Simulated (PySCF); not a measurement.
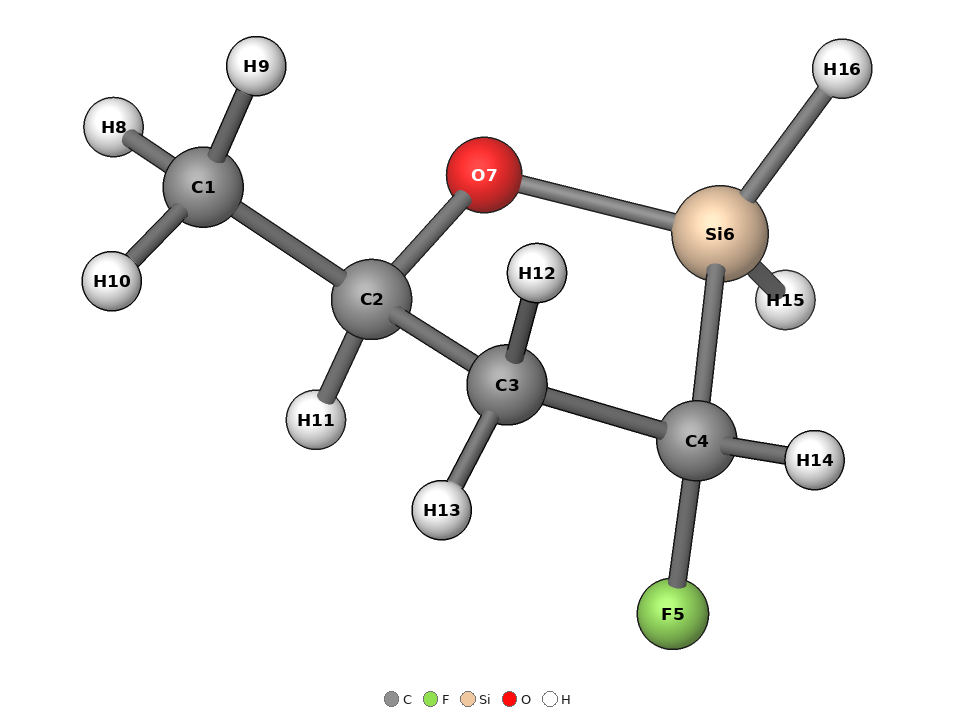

The geometry was computed by an optimisation with PBE0-D3(BJ)/def2-SVP. No frequency run is at hand to confirm it as a minimum. Properties computed with B3LYP/pcJ-1 indirect spin-spin coupling, non-relativistic, gas phase (PySCF 2.14.0). Isotopes: 13C, 19F, 1H, 17O, 29Si.

Give the spin–spin coupling constants of these pairs, with the number of bonds between them: C4/Si6, C4/F5, Si6/O7, C3/Si6, C1/Si6, F5/H16, F5/O7, Si6/H13, Si6/H11.

```json
{"pair": "C4, Si6", "bonds apart": "1", "J (Hz)": "−59.8"}
{"pair": "C4, F5", "bonds apart": "1", "J (Hz)": "−233.2"}
{"pair": "Si6, O7", "bonds apart": "1", "J (Hz)": "−36.0"}
{"pair": "C3, Si6", "bonds apart": "2", "J (Hz)": "−3.5"}
{"pair": "C1, Si6", "bonds apart": "3", "J (Hz)": "−4.2"}
{"pair": "F5, H16", "bonds apart": "3", "J (Hz)": "24.1"}
{"pair": "F5, O7", "bonds apart": "3", "J (Hz)": "0.8"}
{"pair": "Si6, H13", "bonds apart": "3", "J (Hz)": "−10.9"}
{"pair": "Si6, H11", "bonds apart": "3", "J (Hz)": "0.5"}
```

Density functionals are unreliable for couplings to fluorine, so those rows may be far off.

The B3LYP/pcJ-1 indirect spin-spin coupling run behind this (16 atoms in its input) took 2.5 min on one thread of Arm Neoverse N1, with a peak memory of 1.2 GiB. The host was shared, so the time is rough.
